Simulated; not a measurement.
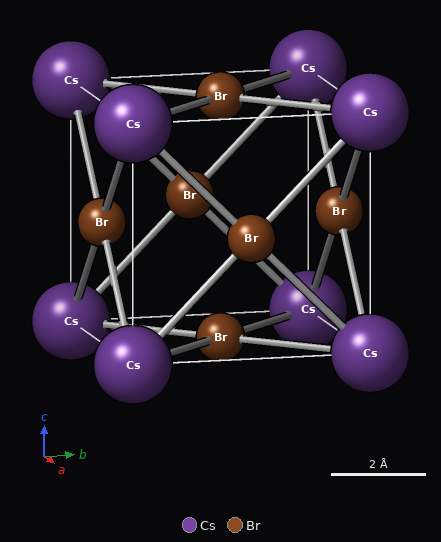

*The input geometry (ball-and-stick view of the cell of the calculation, seen slightly off an axis).*

## Single-point calculation, with input and output: CsBr3

System: CsBr3 (Pm-3m, 4 atoms in the cell).
Method: DFT, PBE, plane waves, PAW.

The structure was made by swapping elements on the sites of another compound; it need not be a known phase. The run did not end well.

The input
```yaml
crystal:
  lattice:
    - [5.2352964581, 0.0, 0.0]
    - [0.0, 5.2352964581, 0.0]
    - [0.0, 0.0, 5.2352964581]
  atoms:
    - { symbol: Cs, position: [0.0, 0.0, 0.0] }
    - { symbol: Br, position: [0.0, 0.5, 0.5] }
    - { symbol: Br, position: [0.5, 0.0, 0.5] }
    - { symbol: Br, position: [0.5, 0.5, 0.0] }
basis:
  ecutwfc: 420
kpoints:
  mp_grid: { grid: [8, 8, 8] }
hamiltonian:
  xc: pbe
scf:
  occupations: { method: fermi_dirac, width: 5.0 }
  max_iter: 50
output:
  forces: true
  eigenvalues: true
  stress: true
```

Command:
```bash
dft run input.yaml --threads 1 --pin off --max-ram 2560MiB --backend cpu --events-out ev --progress --plain --runs-dir out
```

Output
```
band count auto-derived: 249 (N_el = 30.0; filled up to band 15; 19 by the electrons, moments and atoms)
Engine: dft, aarch64-unknown-linux-gnu
Pseudopotentials: kind: paw
Pseudopotential: Cs, paw, valence charge 9, recommended cutoff 420 eV (normal), Cs.paw
Pseudopotential: Br, paw, valence charge 7, recommended cutoff 420 eV (normal), Br.paw
Functional definition: PBE
  parameter kappa = 0.804
  parameter beta = 0.06672455060314922
  exchange = pbe_x(kappa = kappa, mu = beta*pi^2/3)
  correlation = pbe_c(beta = beta)
Crystal: 4 atoms, lattice volume = 143.491 Å³
Basis set: ecut = 420 eV, 2801 PW (Γ), exchange–correlation on 72×72×72 points (8 copies of the dense FFT grid, shifted against one another)
Bands: 249, of which v1, the nominal top of the filled ones, is band 15 counted from 1 (14 counted from 0)
Symmetry: 48 space group operations
Space group: Pm-3m (ITA 221), of the structure as read, at distance tolerance 5.2e-5 Å
k-points: 35 of 512
Non-local potential: Cs, projectors of the file, l = 0: 3, l = 1: 2, l = 2: 2, l = 3: 2
Non-local potential: Br, projectors of the file, l = 0: 2, l = 1: 2, l = 2: 2
PAW form: soft (Blöchl's): semilocal exchange-correlation on the pseudo side does not see the compensation charge
PAW one-centre angular grid: Cs, 194 points (default); XC on 64 Gauss nodes
PAW one-centre angular grid: Br, 110 points (default); XC on 64 Gauss nodes
Initial density: superposition of atomic densities (neutral atoms: chi_scale 0, normalization atom), corrected by the library's trained network
Initial wavefunctions: pseudopotential atomic-orbital guess
Functional: x = pbe(κ = 0.804, μ = 0.2195149727645171), c = pbe(β = 0.06672455060314922)
SCF iter   1: F=—  HF=-14117.083069 eV  |F-HF|=—  |Δ(HF+E_count)|=         —  Δρ=5.60e-2  dr2=1.11e1  ethr=1.77e-3  ⟨swp⟩=9.9  Hψ=52637  notcnv=0
preconditioner: auto → Kerker (q_TF=auto, 2.102 Å⁻¹)  [metal: Δε(μ)=5.394 eV  Ē_g=49.047 eV  σ=5.000 eV  W_gap=0.25  n_scr=26 (ndim 8)  ℏωp=16.4 eV  f_vac=0.003  D(μ)=2.34/eV (n_scr^D=18)]
SCF iter   2: F=—  HF=-14115.018592 eV  |F-HF|=—  |Δ(HF+E_count)|=    2.06e0  Δρ=3.08e-2  dr2=2.93e0  ethr=1.77e-3  ⟨swp⟩=1.0  Hψ=10045  notcnv=0
```

What the run reported

- outcome: stopped at the time limit
- space group (tolerance 0.01 Å): Pm-3m (221)
- hardware: 1 thread of Arm Neoverse V1, 24 GiB of memory available, shared host
- wall time: 45 s
- peak memory: 1.1 GiB

The input was spoiled on purpose: a smearing of electronvolts (`scf.occupations`). So wide a smearing fills empty bands and washes out gaps and moments. The run was cut off by its time limit, so the output is incomplete.
